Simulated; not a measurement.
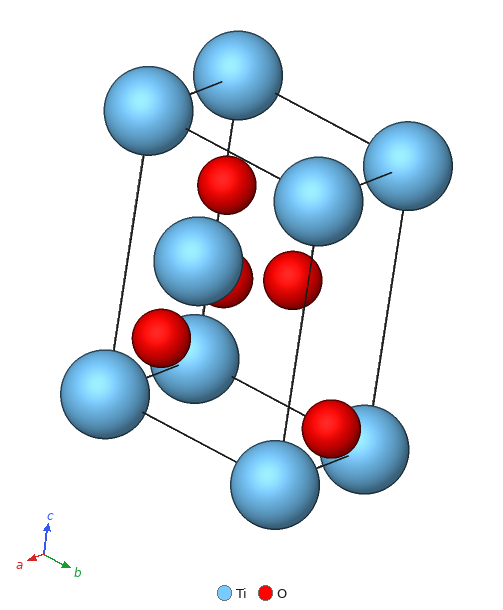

We look at a spheres-only model of the crystal slightly off an axis. The parallelepiped is the cell (the run's own, in a reduced setting).

```xyz
6
Lattice="-3.7399 -0.0141 -0.0154 0.0141 3.7501 0.0001 1.8436 -1.8682 -4.6327" Properties=species:S:1:pos:R:3 pbc="T T T"
Ti   -1.8390    1.8167   -4.5917
Ti   -1.8395    0.0288   -2.4248
O    -1.8600    1.9053   -2.9826
O    -1.9488   -0.0689   -0.7769
O    -1.8443    0.0220   -4.0215
O    -0.1034   -0.0271   -1.6763
```

Run with DFT, PAW plane waves, LDA+U and these settings: a 420 eV plane-wave basis, k-points about 0.36 Å⁻¹ apart, Fermi-Dirac smearing of 0.1 eV, U_eff = 3.69 eV on Ti d, around-mean-field double counting, collinear spins. The pressure of the cell is 57 GPa.

> What are the atomic charges by Bader's partition?

Ti +2.20 e; O -1.10 e.

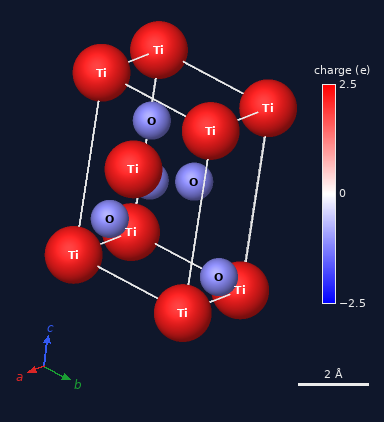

The atoms coloured by those charges.

The picture shows a known structure type with the cell strained and the atoms shaken on purpose; the geometry isn't optimised. A calculation with the program used it as input.

At this level of theory the cell isn't at rest (compressed, at 57 GPa and forces up to 13.1 eV/Å), so its distances can differ from those at equilibrium, the more so the softer the solid.

The run behind this (6 atoms in its input) took 2.3 min of wall time on one thread of Intel Xeon Platinum 8259CL (Skylake/Cascade Lake), with a peak memory of 0.67 GiB. Command: `dft run input.yaml --threads 1 --pin off --max-ram 2560MiB --backend cpu --events-out ev --progress --plain --runs-dir out`. The host was shared with other jobs. The program was a development build.
